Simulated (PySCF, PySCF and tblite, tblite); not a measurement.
# C₆H₉NS: a path driven as rotation about a bond, and NMR exchange

How fast is rotation about a bond in C₆H₉NS (`CNc1ccc(C)s1`), and when do the exchanging lines merge?

Computed with tblite 0.8.0 (tight binding) and PySCF 2.14.0 (DFT, with response routines of our own); each step states its level. Atoms count from 0 throughout.

### Step 1. The molecule as given

17 atoms, charge 0, multiplicity 1; geometry from: force field or distance geometry start.

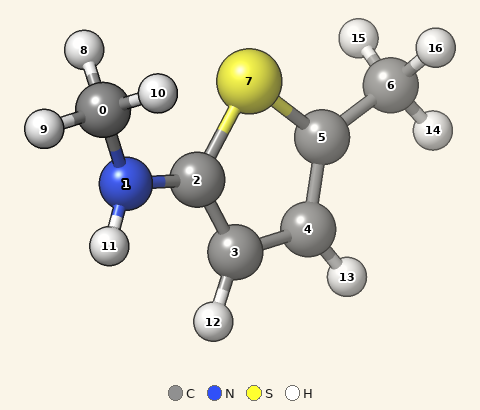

The starting geometry (carbon grey, nitrogen blue, sulfur yellow, hydrogen white), atoms numbered.

### Step 2. GFN2-xTB relaxation, start minimum

What the job is given:

```
{"job": {"xc": "GFN2-xTB", "basis": "xTB", "kind": "relax"}, "charge": 0, "multiplicity": 1}
C     -2.879700     0.898900    -0.284300
N     -2.156000    -0.333500    -0.164200
C     -0.785500    -0.368700    -0.043000
C     -0.062200    -1.448300     0.370800
C      1.342700    -1.219500     0.402900
C      1.651000     0.054300    -0.029900
C      2.998300     0.691400    -0.160400
S      0.259200     0.943500    -0.433900
H     -2.598900     1.444800    -1.187400
H     -3.962000     0.679700    -0.355200
H     -2.743800     1.539800     0.591200
H     -2.681600    -1.094900     0.279900
H     -0.520600    -2.393300     0.678700
H      2.087300    -1.949200     0.696800
H      3.785300     0.003200     0.149300
H      3.187800     0.983000    -1.181500
H      3.071800     1.580800     0.481400
```

The run is started by

```bash
OMP_NUM_THREADS=1 python ens_run.py task.json out
```

This one command runs the whole study; its stages follow in the order run.

The program printed:

```text
step      E/eV     max force
  0    -641.71092    1.783
  1    -641.78904    0.578
  2    -641.80312    0.274
  3    -641.80998    0.218
  4    -641.81800    0.171
  5    -641.82033    0.107
  6    -641.82215    0.133
  7    -641.82393    0.114
  8    -641.82565    0.120
  9    -641.82697    0.101
 10    -641.82823    0.124
 11    -641.82960    0.110
 12    -641.83092    0.095
 13    -641.83193    0.070
 14    -641.83270    0.079
 15    -641.83339    0.065
 16    -641.83401    0.068
 17    -641.83454    0.051
 18    -641.83501    0.082
 19    -641.83544    0.075
 20    -641.83585    0.049
 21    -641.83621    0.055
 22    -641.83656    0.057
 23    -641.83692    0.066
 24    -641.83726    0.044
 25    -641.83758    0.044
 26    -641.83794    0.067
 27    -641.83833    0.092
 28    -641.83869    0.075
 29    -641.83892    0.032
 30    -641.83907    0.029
 31    -641.83921    0.046
 32    -641.83937    0.052
 33    -641.83951    0.032
 34    -641.83962    0.022
 35    -641.83971    0.028
 36    -641.83981    0.041
 37    -641.83990    0.033
 38    -641.83996    0.014
 39    -641.83999    0.013
 40    -641.84001    0.022
 41    -641.84005    0.026
 42    -641.84008    0.017
 43    -641.84011    0.017
 44    -641.84013    0.014
 45    -641.84016    0.021
 46    -641.84019    0.021
 47    -641.84022    0.013
 48    -641.84024    0.011
 49    -641.84027    0.020
 50    -641.84031    0.029
 51    -641.84036    0.027
 52    -641.84042    0.019
 53    -641.84047    0.019
 54    -641.84052    0.019
 55    -641.84057    0.021
 56    -641.84060    0.014
 57    -641.84061    0.008
 58    -641.84062    0.008
 59    -641.84063    0.010
 60    -641.84065    0.009
 61    -641.84066    0.009
 62    -641.84068    0.009
 63    -641.84069    0.010
 64    -641.84070    0.007
 65    -641.84071    0.006
 66    -641.84072    0.005
 67    -641.84073    0.005
 68    -641.84073    0.003
 69    -641.84073    0.003
 70    -641.84073    0.003
 71    -641.84073    0.003
 72    -641.84074    0.002
```

Relaxing gained 0.130 eV and moved the atoms by 0.09 Å on average (rms).

### Step 3. Relaxed scan, rotation

What the job is given:

```
{"job": {"xc": "GFN2-xTB", "basis": "xTB", "coordinate": [["t", [3, 2, 1, 0], 0.25], ["t", [3, 2, 1, 11], 0.25], ["t", [7, 2, 1, 0], 0.25], ["t", [7, 2, 1, 11], 0.25]], "kind": "drive"}, "charge": 0, "multiplicity": 1}
C     -2.844008     0.900337    -0.289863
N     -2.183150    -0.378131    -0.184958
C     -0.817682    -0.420733    -0.009657
C     -0.060823    -1.480489     0.393302
C      1.326569    -1.200482     0.379266
C      1.632995     0.056687    -0.021239
C      2.965787     0.700613    -0.166686
S      0.180895     0.951184    -0.401413
H     -2.395309     1.458569    -1.112165
H     -3.896797     0.735103    -0.510406
H     -2.758678     1.504417     0.622715
H     -2.674900    -1.059963     0.377140
H     -0.477037    -2.428432     0.683769
H      2.072131    -1.922514     0.663960
H      3.744238     0.003023     0.133886
H      3.142762     0.998644    -1.200565
H      3.036010     1.594199     0.454043
```

The program printed:

```text
point  coordinate     E/eV
  0     17.800     -641.82564
  1     32.700     -641.79169
  2     47.700     -641.75717
  3     62.800     -641.72128
  4     78.000     -641.70294
  5     93.100     -641.69903
  6    108.200     -641.71389
  7    123.200     -641.73632
  8    138.300     -641.76870
  9    153.200     -641.79435
 10    168.200     -641.81124
 11    183.000     -641.81925
```

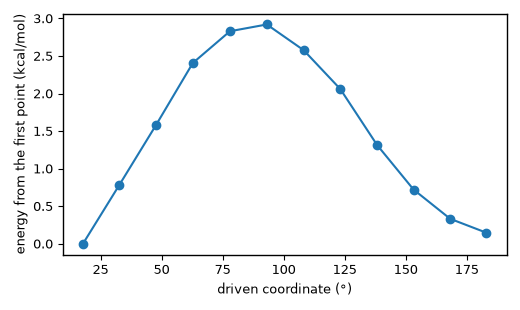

Energy along the scan.

### Step 4. Nudged elastic band, leg 1

The job, as its differences from that of step 3:

```diff
@@ -1,2 +1,2 @@
-{"job": {"xc": "GFN2-xTB", "basis": "xTB", "coordinate": [["t", [3, 2, 1, 0], 0.25], ["t", [3, 2, 1, 11], 0.25], ["t", [7, 2, 1, 0], 0.25], ["t", [7, 2, 1, 11], 0.25]], "kind": "drive"}, "charge": 0, "multiplicity": 1}
+{"job": {"xc": "GFN2-xTB", "basis": "xTB", "kind": "neb"}, "charge": 0, "multiplicity": 1}
 C     -2.844008     0.900337    -0.289863
```

The program printed:

```text
image   E - E0 / eV
  0       0.0000
  1       0.0847
  2       0.1390
  3       0.1247
  4       0.0701
  5       0.0329
  6       0.0144
```

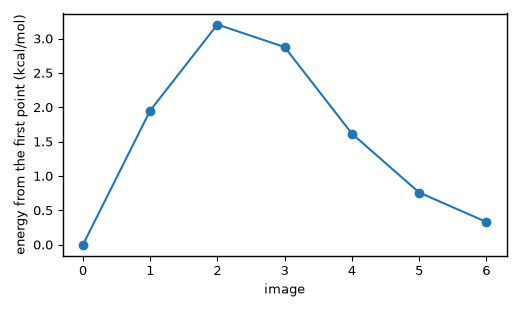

Energy along the band.

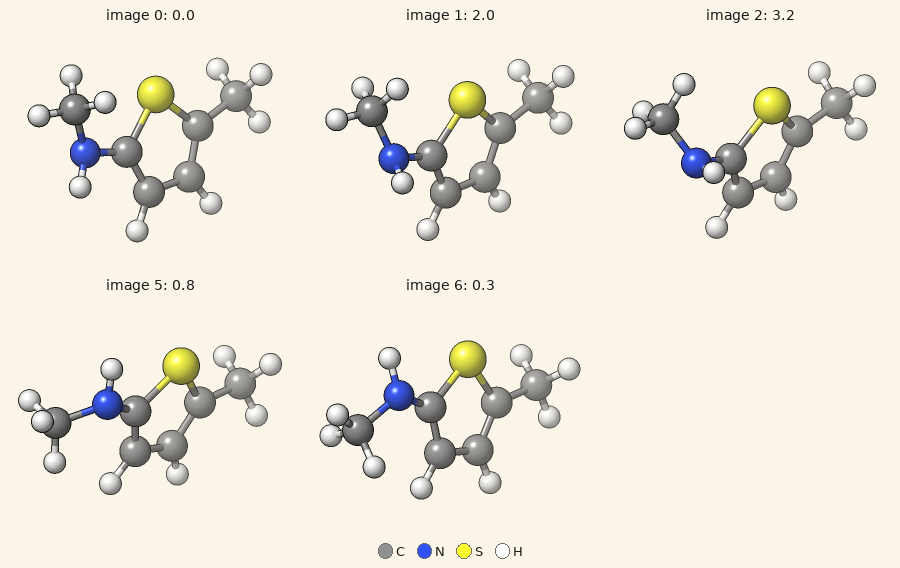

Images along the band, with energies in kcal/mol.

### Step 5. Saddle search, leg 1

What the job is given:

```
{"job": {"xc": "GFN2-xTB", "basis": "xTB", "kind": "saddle"}, "charge": 0, "multiplicity": 1}
C     -2.852403     0.663262    -0.494234
N     -2.215846    -0.272736     0.416207
C     -0.832006    -0.346410     0.303344
C     -0.091162    -1.467582     0.135348
C      1.298900    -1.219499     0.037216
C      1.626267     0.094418     0.125858
C      2.974247     0.717324     0.025313
S      0.216664     1.081460     0.345475
H     -2.560055     0.402047    -1.510887
H     -3.931632     0.558823    -0.400030
H     -2.573143     1.708742    -0.306903
H     -2.514698    -0.101847     1.371969
H     -0.532317    -2.446179     0.073328
H      2.026423    -1.998856    -0.107732
H      3.739543    -0.036695     0.197105
H      3.128913     1.146596    -0.965984
H      3.092305     1.517132     0.754605
```

The program printed:

```text
step      E/eV     max force
  0    -641.70177   0.0517
  1    -641.70170   0.0984
  2    -641.70218   0.0242
  3    -641.70250   0.0496
  4    -641.70245   0.0193
  5    -641.70265   0.0154
  6    -641.70249   0.0248
  7    -641.70224   0.0531
  8    -641.70248   0.0105
  9    -641.70245   0.0164
 10    -641.70248   0.0205
 11    -641.70257   0.0128
 12    -641.70273   0.0291
 13    -641.70296   0.0489
 14    -641.70319   0.0355
 15    -641.70335   0.0469
 16    -641.70349   0.0050
 17    -641.70351   0.0090
 18    -641.70352   0.0022
lowest wavenumbers (cm-1): -63.8 80.7 110.6 176.9 212.2 273.1
```

Point group C1; 1 imaginary mode, 64i cm⁻¹, carried by C0, S7, N1, H8. Steps downhill from it reached both ends.

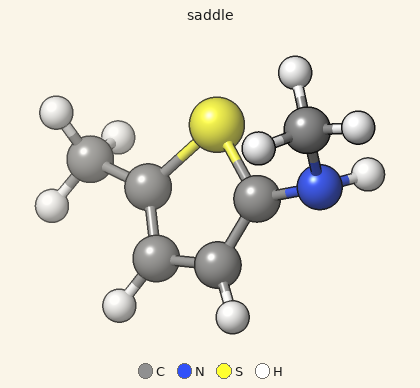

The saddle point.

### Step 6. Saddle search, other pyramid

What the job is given:

```
{"job": {"xc": "GFN2-xTB", "basis": "xTB", "kind": "saddle"}, "charge": 0, "multiplicity": 1}
C     -2.749873    -0.941809     1.616242
N     -2.207939    -0.216277     0.478423
C     -0.827230    -0.310424     0.336574
C     -0.103932    -1.438032     0.136863
C      1.287689    -1.206487     0.020667
C      1.634072     0.100646     0.124799
C      2.988026     0.711017     0.047191
S      0.241278     1.103558     0.377146
H     -2.283604    -0.557295     2.522874
H     -3.822102    -0.761848     1.666397
H     -2.568669    -2.023657     1.562010
H     -2.691922    -0.488307    -0.373063
H     -0.557303    -2.410534     0.077102
H      2.004440    -1.992808    -0.138734
H      3.734092    -0.063410    -0.115816
H      3.040711     1.429051    -0.771286
H      3.225716     1.240579     0.969884
```

The program printed:

```text
step      E/eV     max force
  0    -641.55023   0.6054
  1    -641.58835   0.1391
  2    -641.59025   0.0376
  3    -641.59026   0.0481
  4    -641.58981   0.0757
  5    -641.58998   0.0832
  6    -641.59041   0.0046
  7    -641.59042   0.0014
lowest wavenumbers (cm-1): -105.5 74.9 110.4 167.3 216.1 262.0
```

Point group C1; 1 imaginary mode, 106i cm⁻¹, carried by C0, H8, N1, H10. Steps downhill from it reached both ends.

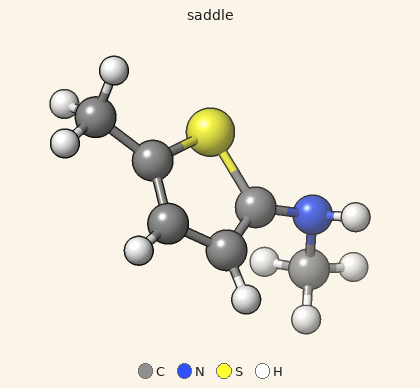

The saddle point.

### Step 7. Shieldings, start: PBE0/pcSseg-1

What the job is given:

```
{"job": {"kind": "nmr", "xc": "PBE0", "basis": "pcSseg-1", "pop": false}, "charge": 0, "multiplicity": 1}
C     -2.844008     0.900337    -0.289863
N     -2.183150    -0.378131    -0.184958
C     -0.817682    -0.420733    -0.009657
C     -0.060823    -1.480489     0.393302
C      1.326569    -1.200482     0.379266
C      1.632995     0.056687    -0.021239
C      2.965787     0.700613    -0.166686
S      0.180895     0.951184    -0.401413
H     -2.395309     1.458569    -1.112165
H     -3.896797     0.735103    -0.510406
H     -2.758678     1.504417     0.622715
H     -2.674900    -1.059963     0.377140
H     -0.477037    -2.428432     0.683769
H      2.072131    -1.922514     0.663960
H      3.744238     0.003023     0.133886
H      3.142762     0.998644    -1.200565
H      3.036010     1.594199     0.454043
```

The program printed:

```text
coarse grid: 14784 points
cycle   1  E = -686.3449420127  dE =  1.354e+00  |g| = 4.394e-01  |ddm| = 4.013e+00
cycle   2  E = -686.3121508954  dE =  3.279e-02  |g| = 5.614e-01  |ddm| = 1.042e+00
cycle   3  E = -686.3930645333  dE = -8.091e-02  |g| = 1.271e-01  |ddm| = 7.052e-01
cycle   4  E = -686.3972099457  dE = -4.145e-03  |g| = 3.494e-02  |ddm| = 1.746e-01
cycle   5  E = -686.3974385108  dE = -2.286e-04  |g| = 1.572e-02  |ddm| = 4.698e-02
cycle   6  E = -686.3975014872  dE = -6.298e-05  |g| = 4.378e-03  |ddm| = 2.250e-02
cycle   7  E = -686.3975056975  dE = -4.210e-06  |g| = 1.724e-03  |ddm| = 5.180e-03
final grid: 138336 points
cycle   8  E = -686.4451201144  dE = -3.011e-05  |g| = 1.067e-02  |ddm| = 3.838e-02
cycle   9  E = -686.4450997339  dE =  2.038e-05  |g| = 1.391e-02  |ddm| = 2.389e-02
cycle  10  E = -686.4451481040  dE = -4.837e-05  |g| = 1.280e-03  |ddm| = 1.499e-02
cycle  11  E = -686.4451484952  dE = -3.912e-07  |g| = 3.580e-04  |ddm| = 1.579e-03
cycle  12  E = -686.4451485242  dE = -2.892e-08  |g| = 1.620e-04  |ddm| = 5.508e-04
cycle  13  E = -686.4451485306  dE = -6.401e-09  |g| = 2.436e-05  |ddm| = 1.568e-04
cycle  14  E = -686.4451485307  dE = -1.517e-10  |g| = 5.674e-06  |ddm| = 3.739e-05
converged SCF energy = -686.4451485307

GIAO shielding tensors (ppm)
atom      isotropic    diamagn.    paramagn.     s11        s22        s33       span
  0 C      150.800     245.510     -94.711    129.032    139.511    183.856     54.823
  1 N      192.011     322.739    -130.728    139.455    184.098    252.479    113.024
  2 C       22.754     261.144    -238.390    -48.104     21.311     95.056    143.161
  3 C       84.163     253.527    -169.364     26.470     84.410    141.610    115.140
  4 C       57.608     251.684    -194.076    -22.249     58.422    136.650    158.899
  5 C       55.394     267.775    -212.380    -23.957     65.295    124.845    148.801
  6 C      168.566     242.670     -74.105    154.886    160.241    190.570     35.685
  7 S      322.400    1059.844    -737.445    186.247    379.801    401.150    214.903
  8 H       28.800      29.611      -0.811     24.328     28.118     33.953      9.625
  9 H       28.736      26.867       1.870     23.838     26.723     35.648     11.810
 10 H       28.862      29.179      -0.317     25.114     26.269     35.204     10.091
 11 H       28.705      33.798      -5.093     18.958     29.820     37.337     18.378
 12 H       25.960      32.718      -6.758     22.305     26.380     29.194      6.890
 13 H       25.203      32.639      -7.436     22.485     25.136     27.989      5.504
 14 H       29.358      27.734       1.623     24.605     27.957     35.512     10.907
 15 H       29.168      27.451       1.717     23.939     27.562     36.003     12.063
 16 H       29.169      27.707       1.462     23.915     27.795     35.798     11.883
```

It took 24 s on 1 thread of Arm Neoverse V1, shared host; peak memory 0.83 GiB.

Key values: HOMO -5.23 eV, LUMO 0.36 eV; dipole 1.47 D.

### Step 8. Shieldings, saddle of leg 1: PBE0/pcSseg-1

What the job is given:

```
{"job": {"kind": "nmr", "xc": "PBE0", "basis": "pcSseg-1", "pop": false}, "charge": 0, "multiplicity": 1}
C     -2.866467     0.591112    -0.536065
N     -2.207939    -0.216277     0.478423
C     -0.827230    -0.310424     0.336574
C     -0.103932    -1.438032     0.136863
C      1.287689    -1.206487     0.020667
C      1.634072     0.100646     0.124799
C      2.988026     0.711017     0.047191
S      0.241278     1.103558     0.377146
H     -2.649316     0.159997    -1.512910
H     -3.940905     0.557527    -0.365679
H     -2.534387     1.637960    -0.534566
H     -2.468546     0.106525     1.406406
H     -0.557303    -2.410534     0.077102
H      2.004440    -1.992808    -0.138734
H      3.734092    -0.063410    -0.115816
H      3.040711     1.429051    -0.771286
H      3.225716     1.240579     0.969884
```

The program printed:

```text
coarse grid: 14784 points
cycle   1  E = -686.3465290643  dE =  1.304e+00  |g| = 4.284e-01  |ddm| = 4.007e+00
cycle   2  E = -686.3213887311  dE =  2.514e-02  |g| = 5.289e-01  |ddm| = 9.600e-01
cycle   3  E = -686.3911330033  dE = -6.974e-02  |g| = 1.142e-01  |ddm| = 6.609e-01
cycle   4  E = -686.3947032214  dE = -3.570e-03  |g| = 3.226e-02  |ddm| = 1.729e-01
cycle   5  E = -686.3949247709  dE = -2.215e-04  |g| = 1.159e-02  |ddm| = 3.876e-02
cycle   6  E = -686.3949537303  dE = -2.896e-05  |g| = 4.638e-03  |ddm| = 1.731e-02
cycle   7  E = -686.3949585409  dE = -4.811e-06  |g| = 1.553e-03  |ddm| = 5.602e-03
final grid: 138336 points
cycle   8  E = -686.4429866008  dE = -3.095e-05  |g| = 1.068e-02  |ddm| = 4.093e-02
cycle   9  E = -686.4429622952  dE =  2.431e-05  |g| = 1.441e-02  |ddm| = 2.445e-02
cycle  10  E = -686.4430146315  dE = -5.234e-05  |g| = 1.648e-03  |ddm| = 1.611e-02
cycle  11  E = -686.4430153249  dE = -6.935e-07  |g| = 4.156e-04  |ddm| = 2.155e-03
cycle  12  E = -686.4430153643  dE = -3.936e-08  |g| = 1.544e-04  |ddm| = 5.599e-04
cycle  13  E = -686.4430153698  dE = -5.535e-09  |g| = 3.774e-05  |ddm| = 1.647e-04
cycle  14  E = -686.4430153701  dE = -2.867e-10  |g| = 1.565e-05  |ddm| = 5.190e-05
converged SCF energy = -686.4430153701

GIAO shielding tensors (ppm)
atom      isotropic    diamagn.    paramagn.     s11        s22        s33       span
  0 C      142.534     245.233    -102.699    114.876    131.115    181.611     66.735
  1 N      212.480     319.250    -106.770    167.959    212.448    257.033     89.075
  2 C       20.235     261.520    -241.286    -51.223     31.987     79.939    131.162
  3 C       57.528     250.864    -193.336    -17.598     54.291    135.892    153.489
  4 C       60.875     253.349    -192.474    -18.002     60.062    140.565    158.567
  5 C       37.902     268.118    -230.216    -47.985     34.962    126.729    174.714
  6 C      167.032     243.027     -75.995    153.051    157.801    190.244     37.193
  7 S      281.635    1060.145    -778.510    115.179    296.768    432.957    317.778
  8 H       29.061      29.320      -0.259     25.516     27.150     34.517      9.001
  9 H       28.715      27.160       1.555     24.234     26.387     35.524     11.290
 10 H       28.847      29.904      -1.057     23.878     28.448     34.216     10.338
 11 H       29.924      32.570      -2.646     21.630     28.762     39.380     17.749
 12 H       25.000      32.146      -7.146     22.331     24.247     28.422      6.091
 13 H       25.170      32.754      -7.584     22.445     25.107     27.959      5.514
 14 H       29.291      27.857       1.434     24.554     28.015     35.303     10.749
 15 H       29.111      27.787       1.323     24.003     27.806     35.523     11.520
 16 H       29.091      27.310       1.780     24.011     27.696     35.565     11.554
```

Run time: 32 s. Hardware: 1 thread of Arm Neoverse V1, shared host; peak memory 0.9 GiB.

This run: HOMO -6.34 eV, LUMO -0.25 eV; dipole 0.53 D.

Orbitals, density, ELF and potential are computed afterwards from the orbital file.

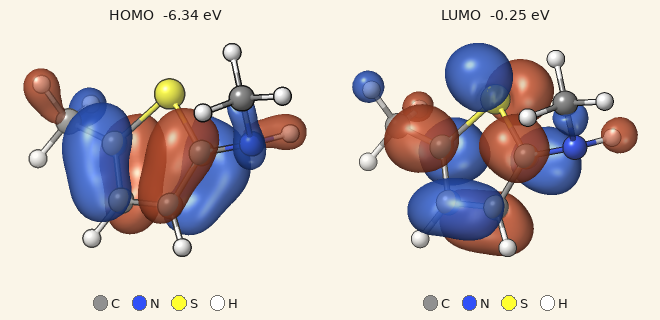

Frontier orbitals at PBE0/pcSseg-1; each surface holds 70 % of the orbital's density, blue and red mark the sign.

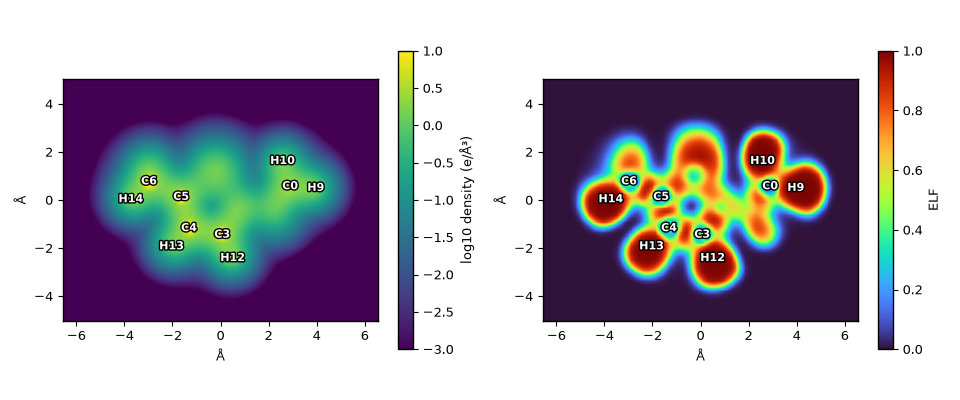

Density (left) and ELF (right) in a plane through or near 10 of the atoms.

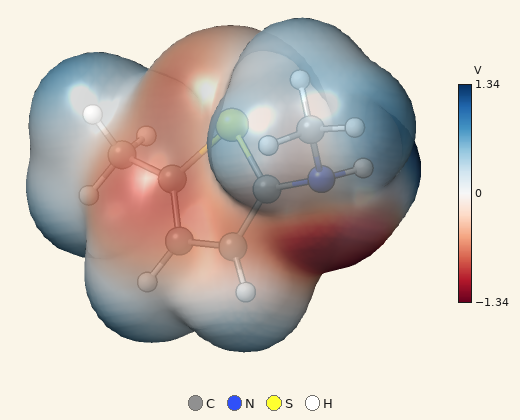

The potential that a unit positive charge feels on the 0.002 e/bohr³ surface, from -1.30 V near N1 to 1.34 V near H11.

[end of part 1 of 2]
